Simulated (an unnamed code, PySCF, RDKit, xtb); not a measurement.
# Solving BCNSe, step by step

Task: start from the formula BCNSe, draw up candidate structures, narrow them down in stages, and characterise the one that lies lowest at 298.15 K.

Plan: many cheap relaxations first (GFN2-xTB), then density-functional screening, relaxation at BLYP-D3(BJ)/def2-SVP, vibrations and a final energy. The numbers are computed, not measured.

7 further runs of the same task are left out: 7 set aside as unsound or not needed.

## 1. Drawing up candidates

A program enumerates the bonding patterns with one Lewis structure each (two rings at most, one unusual centre or charged pair), with their diastereomers. O–O, O–halogen and N–halogen bonds and N–N–N chains are not drawn. That gives 15 candidates.

c007 N#CB=[Se]; c200 B#[N+][C-]=[Se]; c212 [B]C1=N[Se]1; c346 B1=C2N=[Se@]12; c356 B#CN=[Se]; c374 b1c2[se]n1-2; c411 B#C[Se]#N; c461 B#[Se][N+]#[C-]; c549 [Se]=c1bn1; c551 N#[B-][C+]=[Se]; c719 N1=C2[Se]B12; c756 [B]C1=N[Se]1 (triplet); c788 [C-]#[N+]B=[Se]; c979 [C+]#[B-]N=[Se]; c999 B#[Se]C#N.

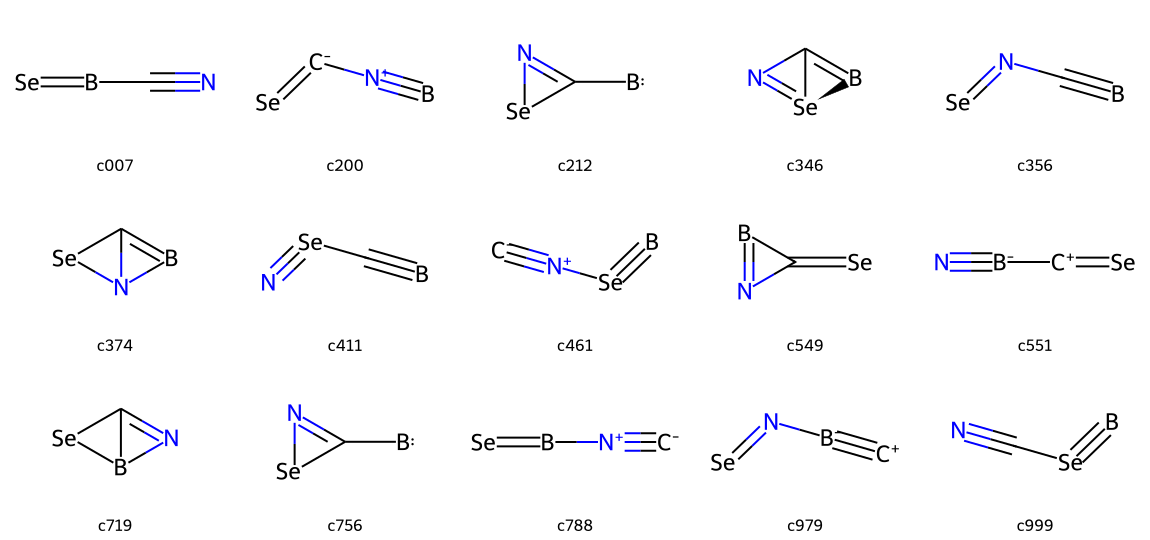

Structural formulas of the candidates.

Candidates are built by distance geometry, with a force field where one applies, in up to four conformers (letters a to d). 6 starts with atoms placed at random are added, to find patterns that the rules miss.

## 2. Search with GFN2-xTB

All 21 starts are relaxed the same way. One of them, c346a (enumerated, embedded by distance geometry and UFF), in full:

Contents of start.xyz:

```xyz
4
c346a
C     -4.462857     0.884992     0.168085
B     -4.356127    -0.017477     1.385275
N     -4.363837     2.402234    -0.001809
Se    -4.137267     1.880981     1.565493
```

The run is started by

```bash
$ xtb start.xyz --gfn 2 --opt
```

Output (excerpt; [...] marks lines left out):

```text
* xtb version 6.7.1
[...]
          :  # basis functions                  22          :
[...]
          :  # electrons                        18          :
[...]
          :  Hamiltonian                  GFN2-xTB          :
[...]
          :  net charge                          0          :
          :  unpaired electrons                  0          :
[...]
   *** convergence criteria satisfied after 46 iterations ***
[...]
   *** GEOMETRY OPTIMIZATION CONVERGED AFTER 17 ITERATIONS ***
[...]
   *** convergence criteria satisfied after 3 iterations ***
[...]
         ::                     SUMMARY                     ::
         :::::::::::::::::::::::::::::::::::::::::::::::::::::
         :: total energy              -9.266798737462 Eh    ::
         :: gradient norm              0.000740376590 Eh/a0 ::
         :: HOMO-LUMO gap              1.478801128609 eV    ::
         ::.................................................::
         :: SCC energy                -9.339090259638 Eh    ::
         :: -> isotropic ES            0.009375769350 Eh    ::
         :: -> anisotropic ES         -0.001187656865 Eh    ::
         :: -> anisotropic XC          0.003345501845 Eh    ::
         :: -> dispersion             -0.002652556840 Eh    ::
         :: repulsion energy           0.072291522177 Eh    ::
         :: add. restraining           0.000000000000 Eh    ::
         :: total charge               0.000000000000 e     ::
         :::::::::::::::::::::::::::::::::::::::::::::::::::::
[...]
         9        2.0000           -0.3658108              -9.9542 (HOMO)
        10                         -0.3114658              -8.4754 (LUMO)
[...]
     #   Z          covCN         q      C6AA      α(0)
     1   6          2.737    -0.020    28.492     8.739
     2   5          1.923     0.197    37.794    12.938
     3   7          1.931    -0.177    25.633     7.507
     4  34          2.725     0.000   235.718    26.752
[...]
     #   Z sym  total        # sym  WBO       # sym  WBO       # sym  WBO
 ---------------------------------------------------------------------------
     1   6      3.509 --     3      1.653     2      1.147     4      0.709
     2   5      2.581 --     1      1.147     4      1.014     3      0.421
     3   7      3.158 --     1      1.653     4      1.084     2      0.421
     4  34      2.807 --     3      1.084     2      1.014     1      0.709
 ---------------------------------------------------------------------------
[...]
molecular dipole:
                 x           y           z       tot (Debye)
 q only:       -0.001      -0.637       0.441
   full:        0.481      -0.059       0.478       1.729
molecular quadrupole (traceless):
[...]
          | TOTAL ENERGY               -9.266798737462 Eh   |
          | GRADIENT NORM               0.000740376590 Eh/α |
          | HOMO-LUMO GAP               1.478801128609 eV   |
           -------------------------------------------------
[...]
```

## 3. The minima found

21 of the 21 relaxations converged; 6 ended on a minimum already found. 15 distinct structures remain:

| label | start | SMILES after | spin | energy (kcal/mol) | note |
| --- | --- | --- | --- | --- | --- |
| c007a | drawn | N#CB=[Se] | singlet | 0.0 |  |
| c788a | drawn and random | [C-]#[N+]B=[Se] | singlet | 4.6 |  |
| c200a | drawn | B#[N+][C-]=[Se] | singlet | 44.4 |  |
| c551a | drawn | N#[B-][C+]=[Se] | singlet | 66.6 |  |
| c549a | drawn | [Se]=c1bn1 | singlet | 67.6 |  |
| c356a | drawn | [B][C][N][Se] ‡ | singlet | 78.9 |  |
| c999a | drawn | B#[Se]C#N | singlet | 89.4 |  |
| c979a | drawn | [C][B][N][Se] ‡ | singlet | 99.5 |  |
| c374a | drawn | [Se][N]1[B][C]1 ‡ | singlet | 103.1 | bonds changed |
| c536 | random and drawn | [B]1[C]2[N][Se]12 ‡ | singlet | 103.2 |  |
| c282 | random | [C]1[B]2[N][Se]12 ‡ | singlet | 106.2 |  |
| c119 | random | [C]1[B]2[N][Se]12 ‡ | singlet | 107.2 |  |
| c461a | drawn | B#[Se][N+]#[C-] | singlet | 115.3 |  |
| c756a | drawn | [B]C1=N[Se]1 | triplet | 123.7 |  |
| c411a | drawn | B#C[Se]#N | singlet | 146.2 |  |

‡ marks the bonded skeleton alone, with all bonds drawn single: no Lewis structure was assigned that passes a check against the bond lengths.

GFN2-xTB has no spin polarisation, so it can't rank spin states and is rough for open shells.

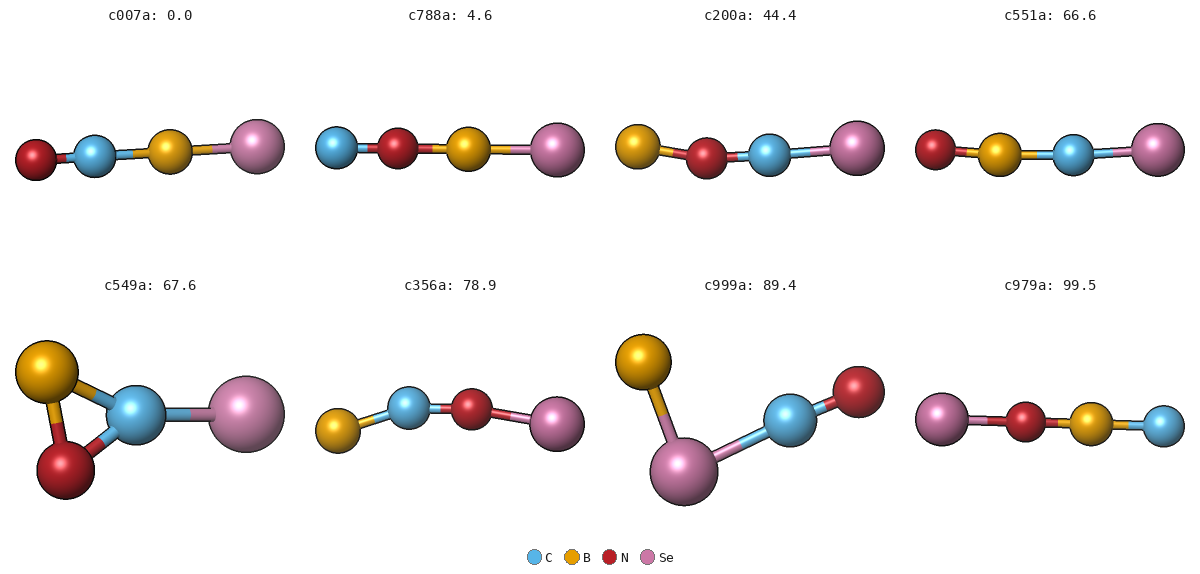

The 8 lowest minima that did not fall apart, with their GFN2-xTB energies in kcal/mol.

## 4. Single points on the low minima

A choice of the minima (the low ones first, few conformers of a pattern, up to a cap) and the lowest that fell apart get a single point at r2SCAN-D4/def2-SVP on the tight-binding geometry, and one at HF/STO-3G for comparison. The lowest singlets are also tried as triplets at the same geometry (label ending in t). The first, c007a:

Contents of input.yaml:

```yaml
crystal:
  periodic: [false, false, false]
  atoms:
    - {symbol: C, position_ang: [-3.664817, -0.797509, 1.704114]}
    - {symbol: B, position_ang: [-3.654119, 0.648978, 1.401116]}
    - {symbol: "N", position_ang: [-3.674129, -1.924824, 1.937850]}
    - {symbol: Se, position_ang: [-3.640983, 2.321607, 1.052148]}
basis:
  gaussian: {orbitals: def2-SVP}
total_charge: 0
hamiltonian: {xc: r2scan, dispersion: d4}
scf: {lower_state_search: off}
```

The run is started by

```bash
$ dft run input.yaml --threads 1 --pin off --max-ram 2610MiB --events-out events.jsonl --progress --plain --runs-dir runs
```

Output (excerpt; [...] marks lines left out):

```text
Warning: RAYON_NUM_THREADS=1 ignored (pool sized by the plan → 1); use --threads N
Functional definition: r2SCAN
  name "r2SCAN"
[...]
830 factors; their error is unknown
[...]
mean field -68540.10232388 eV, -2518.8023022526 hartree, gradient 3.6e-6 eV, S^2 0.000000; 0 other end points of the search recorded, 0 dependent functions left out
reference -68540.10233019 eV, -2518.8023024845 hartree; 26, 26 occupied and 48, 48 virtual orbitals, 830 factors
Total energy: -68540.12368620 eV, -2518.8030873032 hartree
Checks for a lower state left out: stability, starts, cluster_reference, orbital_swaps, neighbouring_geometries, increment
```

It took 2 s on 1 thread of Arm Neoverse V1, shared host.

Relative energies in kcal/mol, each column from its lowest structure that stays in one piece:

| label | SMILES | spin | GFN2-xTB | HF/STO-3G | r2SCAN-D4/def2-SVP |
| --- | --- | --- | --- | --- | --- |
| c007a | N#CB=[Se] | singlet | 0.0 | 0.0 | 0.0 |
| c788a | [C-]#[N+]B=[Se] | singlet | 4.6 | 0.6 | 3.2 |
| c200a | B#[N+][C-]=[Se] | singlet | 44.4 | 78.7 | 52.7 |
| c551a | N#[B-][C+]=[Se] | singlet | 66.6 | 104.4 | 69.1 |
| c200at | B#[N+][C-]=[Se] | triplet | – | – | 79.3 |
| c007at | N#CB=[Se] | triplet | – | – | 80.0 |
| c788at | [C-]#[N+]B=[Se] | triplet | – | – | 88.0 |

## 5. Third filter: density-functional geometries

3 candidates are relaxed at BLYP-D3(BJ)/def2-SVP (chosen among the lowest in one piece). The first, c007a:

Contents of input.yaml:

```yaml
crystal:
  periodic: [false, false, false]
  atoms:
    - {symbol: C, position_ang: [-3.664817, -0.797509, 1.704114]}
    - {symbol: B, position_ang: [-3.654119, 0.648978, 1.401116]}
    - {symbol: N, position_ang: [-3.674129, -1.924824, 1.937850]}
    - {symbol: Se, position_ang: [-3.640983, 2.321607, 1.052148]}
basis:
  gaussian: {orbitals: def2-SVP}
hamiltonian: {xc: {name: BLYP}, dispersion: d3bj}
scf: {lower_state_search: "off"}
relax: {f_tol: 0.003}
```

The run is started by

```bash
$ dft run input.yaml --threads 1 --pin off --max-ram 2610MiB --events-out events.jsonl --progress --plain --runs-dir runs
```

Output (excerpt; [...] marks lines left out):

```text
Warning: RAYON_NUM_THREADS=1 ignored (pool sized by the plan → 1); use --threads N
[...]
Functional definition: BLYP
  name "BLYP"
[...]
830 factors; their error is unknown
[...]
mean field -68542.55110468 eV, -2518.8922932873 hartree, gradient 1.9e-6 eV, S^2 0.000000; 0 other end points of the search recorded, 0 dependent functions left out
[...]
reference -68542.55136006 eV, -2518.8923026723 hartree; 26, 26 occupied and 48, 48 virtual orbitals, 830 factors
relax step   1: F+E_penalty+E_count = -68542.76029289 eV  Δ(F+E_penalty+E_count) = +0.000e0 eV  max|allowed force component| = 3.061e0 eV/Å  Δτ_max = 0.0000 Å  (17 SCF iters, accepted)
[...]
relax step   4: F+E_penalty+E_count = -68542.83598188 eV  Δ(F+E_penalty+E_count) = -8.998e-6 eV  max|allowed force component| = 3.134e-3 eV/Å  Δτ_max = 0.0006 Å  (13 SCF iters, accepted)
[...]
relax step   5: F+E_penalty+E_count = -68542.83598334 eV  Δ(F+E_penalty+E_count) = -1.460e-6 eV  max|allowed force component| = 4.694e-5 eV/Å  Δτ_max = 0.0006 Å  (13 SCF iters, accepted)
Total energy: -68542.83623987 eV, -2518.9027718120 hartree
Atom 0 at    -3.665250    -0.807337     1.705258 Å, force    -0.000019    -0.000047    -0.000046 eV/Å
Atom 1 at    -3.653933     0.651303     1.400860 Å, force    -0.000005    -0.000002    -0.000010 eV/Å
Atom 2 at    -3.674210    -1.960389     1.945845 Å, force     0.000016     0.000031     0.000038 eV/Å
Atom 3 at    -3.640655     2.364674     1.043264 Å, force     0.000008     0.000017     0.000017 eV/Å
Dipole moment:     0.002982     0.383957    -0.080116 e Å
Checks for a lower state left out: stability, starts, cluster_reference, orbital_swaps, neighbouring_geometries, increment
```

Run time: 6.6 s. Hardware: 1 thread of Arm Neoverse V1, shared host.

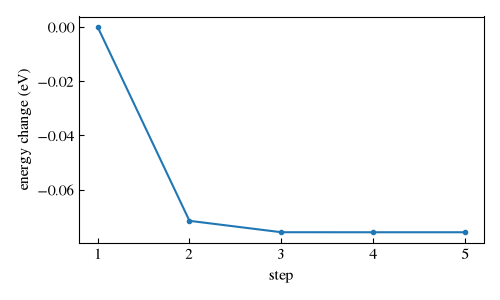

Energy along the run, all evaluated steps.

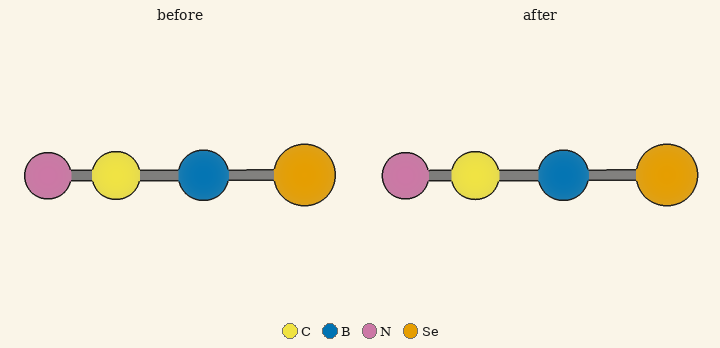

Before and after, at one scale.

After the run. Bond lengths: C1–B2 1.490 Å, C1–N3 1.178 Å, B2–Se4 1.750 Å. Angles: C1–B2–Se4 180.0°, B2–C1–N3 180.0°.

## 6. The relaxed candidates

| label | spin | r2SCAN-D4/def2-SVP (kcal/mol) | BLYP-D3(BJ)/def2-SVP, relaxed (kcal/mol) | time |
| --- | --- | --- | --- | --- |
| c007a | singlet | 0.0 | 0.0 | 6.6 s |
| c788a | singlet | 3.2 | 3.6 | 6.6 s |
| c200a | singlet | 52.7 | 48.9 | 9 s |

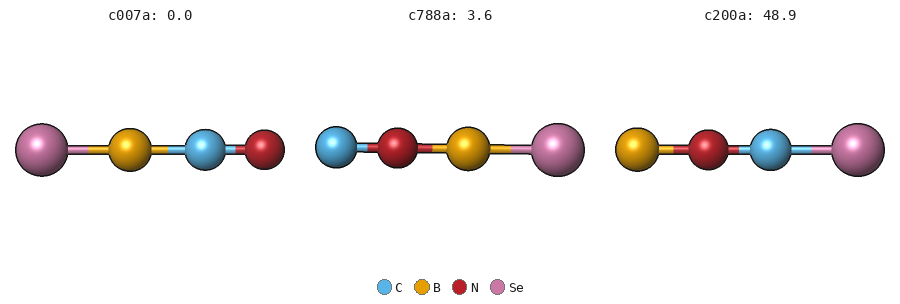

The relaxed structures, with energies at BLYP-D3(BJ)/def2-SVP in kcal/mol.

## 7. Vibrations and thermal terms

The lowest few in one piece go on as finalists. Harmonic vibrations at BLYP-D3(BJ)/def2-SVP test each finalist and give the zero-point energy and the thermal terms. The first, c007a:

Contents of input.yaml:

```yaml
crystal:
  periodic: [false, false, false]
  atoms:
    - {symbol: C, position_ang: [0.000000, 0.000000, -0.888159]}
    - {symbol: B, position_ang: [0.000000, 0.000000, 0.601948]}
    - {symbol: "N", position_ang: [0.000000, 0.000000, -2.066077]}
    - {symbol: Se, position_ang: [0.000000, 0.000000, 2.352288]}
basis:
  gaussian:
    orbitals: def2-SVP
hamiltonian:
  xc: {name: BLYP}
  dispersion: d3bj
scf:
  lower_state_search: "off"
phonons: {}
```

The run is started by

```bash
$ dft run input.yaml --threads 1 --pin off --max-ram 2610MiB --events-out events.jsonl --progress --plain --runs-dir runs
```

Output (excerpt; [...] marks lines left out):

```text
Warning: RAYON_NUM_THREADS=1 ignored (pool sized by the plan → 1); use --threads N
[... 2 set-up lines as earlier in the session ...]
[...]
830 factors; their error is unknown
[...]
mean field -68542.62954653 eV, -2518.8951759721 hartree, gradient 4.5e-7 eV, S^2 0.000000; 0 other end points of the search recorded, 0 dependent functions left out
[...]
reference -68542.62980306 eV, -2518.8951853993 hartree; 26, 26 occupied and 48, 48 virtual orbitals, 830 factors
[...]
830 factors; their error is unknown
mean field -68542.62953039 eV, -2518.8951753789 hartree, gradient 9.5e-7 eV, S^2 0.000000; 0 other end points of the search recorded, 0 dependent functions left out
[...]
reference -68542.62978692 eV, -2518.8951848061 hartree; 26, 26 occupied and 48, 48 virtual orbitals, 830 factors
[...]
830 factors; their error is unknown
[...]
830 factors; their error is unknown
mean field -68542.62934120 eV, -2518.8951684264 hartree, gradient 9.6e-7 eV, S^2 0.000000; 0 other end points of the search recorded, 0 dependent functions left out
[...]
reference -68542.62959770 eV, -2518.8951778524 hartree; 26, 26 occupied and 48, 48 virtual orbitals, 830 factors
Total energy: -68542.83623987 eV, -2518.9027718121 hartree
Atom 0 at     0.000000     0.000000    -0.888159 Å, force     0.000000     0.000000     0.000011 eV/Å
Atom 1 at     0.000000     0.000000     0.601948 Å, force    -0.000000     0.000000    -0.000015 eV/Å
Atom 2 at     0.000000     0.000000    -2.066077 Å, force    -0.000000    -0.000000    -0.000001 eV/Å
Atom 3 at     0.000000     0.000000     2.352288 Å, force     0.000000    -0.000000     0.000005 eV/Å
Dipole moment:    -0.000000     0.000000     0.392238 e Å
Vibrations: 171.55 171.55 462.37 462.37 472.10 1331.39 2213.61 cm⁻¹, zero-point energy 0.327626 eV
Checks for a lower state left out: stability, starts, cluster_reference, orbital_swaps, neighbouring_geometries, increment
```

Wall time 27 s (1 thread of Arm Neoverse V1, shared host).

## 8. Zero-point energy and free-energy terms

At 298.15 K and 1 atm, ideal gas, rigid rotor and harmonic oscillator:

| label | SMILES | spin | point group | lowest mode (cm⁻¹) | zero-point (kcal/mol) | G − E (kcal/mol) |
| --- | --- | --- | --- | --- | --- | --- |
| c007a | N#CB=[Se] | singlet | C∞v | 172 | 7.6 | -8.7 |
| c788a | [C-]#[N+]B=[Se] | singlet | C∞v | 173 | 7.4 | -8.8 |
| c200a | [B][N][C][Se] ‡ | singlet | C∞v | 113 | 7.0 | -9.5 |

‡ marks the bonded skeleton alone, with all bonds drawn single: no Lewis structure was assigned that passes a check against the bond lengths.

## 9. Energies at the top level

Single points at CCSD(T)/def2-TZVPP on the refined geometries decide the order.

c007a, CCSD(T)/def2-TZVPP:

Contents of input.yaml:

```yaml
crystal:
  periodic: [false, false, false]
  atoms:
    - {symbol: C, position_ang: [0.000000, 0.000000, -0.888159]}
    - {symbol: B, position_ang: [0.000000, 0.000000, 0.601948]}
    - {symbol: N, position_ang: [0.000000, 0.000000, -2.066077]}
    - {symbol: Se, position_ang: [0.000000, 0.000000, 2.352288]}
basis:
  gaussian:
    orbitals: def2-TZVPP
correlation:
  method: ccsd_t
  frozen_orbitals: {B: 1, Se: 9, C: 1, "N": 1}
```

The run is started by

```bash
$ dft run input.yaml --threads 1 --pin off --max-ram 2610MiB --events-out events.jsonl --progress --plain --runs-dir runs
```

Output (excerpt; [...] marks lines left out):

```text
Warning: RAYON_NUM_THREADS=1 ignored (pool sized by the plan → 1); use --threads N
Functional definition: HF
  name "HF"
[...]
915 factors; integrals over basis functions are off by at most 1.3e-3 eV
[...]
mean field -68488.06443465 eV, -2516.8899450958 hartree, gradient 1.8e-6 eV, S^2 0.000000; 0 other end points of the search recorded, 0 dependent functions left out; unrestricted orbitals would lower it
12 core orbitals not correlated: weight in the atoms' cores, before any rotation towards them, 1.000 or more for the frozen orbitals, at most 0.000 for the correlated occupied ones
reference -68488.06443465 eV, -2516.8899450958 hartree; 14, 14 occupied and 115, 115 virtual orbitals, 915 factors
second order -18.85320692 eV of doubles, -0.00000000 eV of singles
cycle   1  -17.96341112 eV  change    8.9e-1 eV  update   1.4e-1
[...]
cycle  11  -18.78052955 eV  change    2.1e-5 eV  update   4.8e-6
perturbative correction -1.07509978 eV, -0.0395091882 hartree
Total energy: -68507.92006397 eV, -2517.6196260150 hartree
```

It took 14 s on 1 thread of Arm Neoverse V1, shared host; peak memory 0.57 GiB.

## 10. c788a at CCSD(T)/def2-TZVPP

Contents of input.yaml:

```yaml
crystal:
  periodic: [false, false, false]
  atoms:
    - {symbol: C, position_ang: [0.000000, 0.000000, -2.033336]}
    - {symbol: B, position_ang: [0.000000, 0.000000, 0.554774]}
    - {symbol: N, position_ang: [0.000000, 0.000000, -0.832207]}
    - {symbol: Se, position_ang: [0.000000, 0.000000, 2.310769]}
basis:
  gaussian:
    orbitals: def2-TZVPP
correlation:
  method: ccsd_t
  frozen_orbitals: {B: 1, Se: 9, C: 1, "N": 1}
```

The run is started by

```bash
$ dft run input.yaml --threads 1 --pin off --max-ram 2610MiB --events-out events.jsonl --progress --plain --runs-dir runs
```

Output (excerpt; [...] marks lines left out):

```text
Warning: RAYON_NUM_THREADS=1 ignored (pool sized by the plan → 1); use --threads N
[... 2 set-up lines as earlier in the session ...]
[...]
917 factors; integrals over basis functions are off by at most 1.3e-3 eV
[...]
mean field -68488.35088497 eV, -2516.9004719511 hartree, gradient 3.4e-6 eV, S^2 0.000000; 0 other end points of the search recorded, 0 dependent functions left out
12 core orbitals not correlated: weight in the atoms' cores, before any rotation towards them, 1.000 or more for the frozen orbitals, at most 0.000 for the correlated occupied ones
reference -68488.35088497 eV, -2516.9004719511 hartree; 14, 14 occupied and 115, 115 virtual orbitals, 917 factors
second order -18.07618088 eV of doubles, -0.00000000 eV of singles
cycle   1  -17.56553645 eV  change    5.1e-1 eV  update   1.4e-1
[...]
cycle  10  -18.29996194 eV  change   -7.9e-6 eV  update   1.8e-5
perturbative correction -1.02138488 eV, -0.0375352019 hartree
Total energy: -68507.67223178 eV, -2517.6105183500 hartree
```

It took 14 s on 1 thread of Arm Neoverse V1, shared host; peak memory 0.57 GiB.

For c007a, c200a the log finds that unrestricted Hartree-Fock orbitals lie lower, a sign to watch the closed-shell reference there.

[end of part 1 of 2]
